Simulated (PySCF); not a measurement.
**Run report: TiF₃, single-point calculation**

- system: TiF₃, multiplicity 4
- method: B3LYP/cc-pVTZ, UKS (PySCF 2.14.0)

The geometry is that of the parent species in another charge or spin state. The geometry comes from this level: GFN2-xTB.

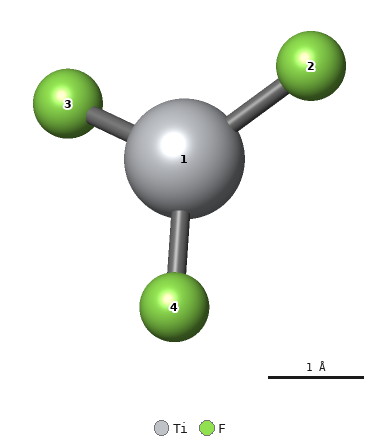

**Figure 1.** The structure (ball-and-stick view, seen at an oblique angle; atoms are numbered from 1 in the order of the input). Sticks mark near contacts. Bond lengths as drawn: F–Ti 1.69 Å.

**Input file (input.py)**
```python
from pyscf import gto, dft

mol = gto.Mole()
mol.atom = '''
Ti       0.000040       0.000040      -0.000230
F        1.692990      -0.024400       0.011610
F       -0.825510       1.478230      -0.015120
F       -0.867520      -1.453870       0.003740
'''
mol.spin = 3
mol.verbose = 3
mol.basis = 'cc-pvtz'
mol.max_memory = 1860
mol.charge = 0
mol.build()

myscf = dft.UKS(mol, xc='b3lyp')
myscf.conv_tol = 1e-10
myscf.grids.level = 1
myscf.kernel()
if not myscf.converged:
    myscf = myscf.newton().run(myscf.mo_coeff, myscf.mo_occ)

energy = myscf.e_tot
print('E = %.10f Eh' % energy)
```

Run on 1 thread of Intel Xeon (Granite Rapids), 16 GiB of memory available, shared host.

Launched with:
```bash
OMP_NUM_THREADS=1 python input.py
```

**What the program printed**
```
WARN: HOMO -0.127439984423891 >= LUMO -0.560896093256584

WARN: HOMO -0.139457546690554 >= LUMO -0.287536118677624

WARN: HOMO -0.121252800822431 >= LUMO -0.368414311173128

WARN: HOMO -0.147622450438259 >= LUMO -0.372769239156392

WARN: HOMO -0.159233925565735 >= LUMO -0.376920630531178

WARN: HOMO -0.152290313107891 >= LUMO -0.372619977666762

WARN: HOMO -0.151006214728751 >= LUMO -0.371828921454574

WARN: HOMO -0.150840189643137 >= LUMO -0.371274333323472

WARN: HOMO -0.150912444608045 >= LUMO -0.371196761322206

WARN: HOMO -0.150994620832625 >= LUMO -0.371312032582138

WARN: HOMO -0.151038812547995 >= LUMO -0.371385438261896

WARN: HOMO -0.151085066985837 >= LUMO -0.371416775494309

WARN: HOMO -0.151115678207246 >= LUMO -0.371476725375189

WARN: HOMO -0.151026117855341 >= LUMO -0.371432258927907

WARN: HOMO -0.151083413695739 >= LUMO -0.371460262841216

WARN: HOMO -0.151046547003277 >= LUMO -0.371449738827909

WARN: HOMO -0.151064197246823 >= LUMO -0.371448844313583

WARN: HOMO -0.151081236929556 >= LUMO -0.371446532339665

WARN: HOMO -0.151068270812919 >= LUMO -0.371445397009005

WARN: HOMO -0.151071783264426 >= LUMO -0.371446527618518

WARN: HOMO -0.151069499643212 >= LUMO -0.371447095802868

WARN: HOMO -0.151070008757024 >= LUMO -0.371445372863732

WARN: HOMO -0.151070781434814 >= LUMO -0.371446064018153

WARN: HOMO -0.151069898004593 >= LUMO -0.371446584558928

WARN: HOMO -0.151073423106064 >= LUMO -0.371448784706402

WARN: HOMO -0.151079720599448 >= LUMO -0.37144147505567

WARN: HOMO -0.151091185683351 >= LUMO -0.371437785085686

WARN: HOMO -0.151087048944751 >= LUMO -0.371439296904212

WARN: HOMO -0.151081020420767 >= LUMO -0.371443474185485

WARN: HOMO -0.151093742459041 >= LUMO -0.371433924035541

WARN: HOMO -0.151096978606004 >= LUMO -0.371431959864875

WARN: HOMO -0.151080966372779 >= LUMO -0.37144239524744

WARN: HOMO -0.15108127556344 >= LUMO -0.371442063386631

WARN: HOMO -0.151072446769914 >= LUMO -0.371446945683301

WARN: HOMO -0.151070122557339 >= LUMO -0.371450760140144

WARN: HOMO -0.151068484207039 >= LUMO -0.371452307992788

WARN: HOMO -0.151073219371092 >= LUMO -0.371449548971807

WARN: HOMO -0.151073460233064 >= LUMO -0.371448905054221

WARN: HOMO -0.151073661850271 >= LUMO -0.371449334557525

WARN: HOMO -0.151072331197311 >= LUMO -0.371449917851058

WARN: HOMO -0.151072517400655 >= LUMO -0.371449429003954

converged SCF energy = -1149.06234221769  <S^2> = 3.7566164  2S+1 = 4.0033068
E = -1149.0623422177 Eh
```

**Results in brief**

| quantity | value |
| --- | --- |
| outcome | converged |
| total energy | −1149.062342 hartree |
| basis functions | 158 |
| ⟨S²⟩ | 3.757 |
| dipole moment | 0.78 D |
| wall time | 35 s |
| peak memory | 0.85 GiB |
